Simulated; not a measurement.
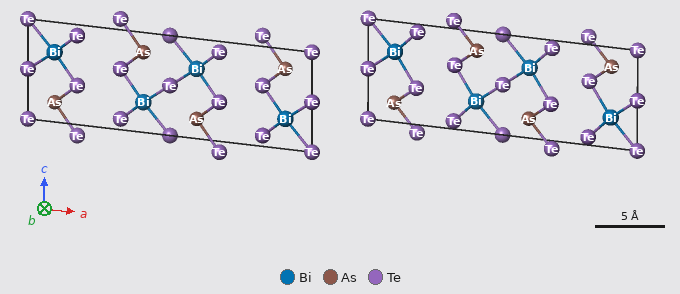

Two geometries of solid BiTe$_{3}$As (built on the tetradymite host type), drawn at one scale. One is the start of a relaxation, the other its converged end. A ball-and-stick model of the conventional cell (2 times the calculation's cell), seen along the b axis. Lengths and directions refer to the drawn axes.

These are results of DFT, PBE-D3(BJ), plane waves, PAW, not measurements. (plane-wave cutoff 420 eV; k-point mesh 6 × 6 × 4; occupations fermi dirac; smearing width 0.02 eV; no spin polarisation; cell and atoms relaxed; force threshold 0.005 eV/Å)

Q: Which one is relaxed?

A: The right one is the relaxed one. After 6 accepted moves (7 points after the start) the energy has fallen by 52.9 meV per atom. Largest force component: 0.96 eV/Å at the start, 0.0026 eV/Å at the end. The pressure goes from −0.77 to −0.01 GPa. At 1 point the geometry stayed and the basis and grid were re-selected for the new cell (energy shift of 0.3 meV per atom at most each time). The largest moves relative to the cell, 0.26 Å, are those of Te atoms. Largest moves by element: Te 0.26 Å, Bi 0.11 Å, As 0.07 Å. The drawn cell changes as follows: a 21.010 → 19.919 Å (−5.2 %), b 4.239 → 4.215 Å (−0.6 %), c 7.343 → 7.378 Å (+0.5 %), β 96.7° → 96.5°; the volume changes by −5.3 %. Some distances before and after: Te–Te 4.012 → 3.513 Å, As–Te 2.964 → 2.782 Å, Bi–Te 2.964 → 3.091 Å, As–Te 2.964 → 2.870 Å. Among the angles between lasting bonds that change: Te–Bi–Te 91.3° → 97.6°, Te–As–Te 91.3° → 87.1°, Te–Bi–Te 175.7° → 172.0°. The space group stays C2/m (No. 12).

Timing: the PBE-D3(BJ) relaxation behind this (10 atoms in its input) needed 3 min (wall time) on 4 threads of Arm Neoverse V1, with a peak memory of 1.6 GiB. The command was `dft run input.yaml --threads 4 --pin off --max-ram 6451MiB --backend cpu --events-out ev --progress --plain --runs-dir out`. The machine was shared with other jobs. The program was a development build.
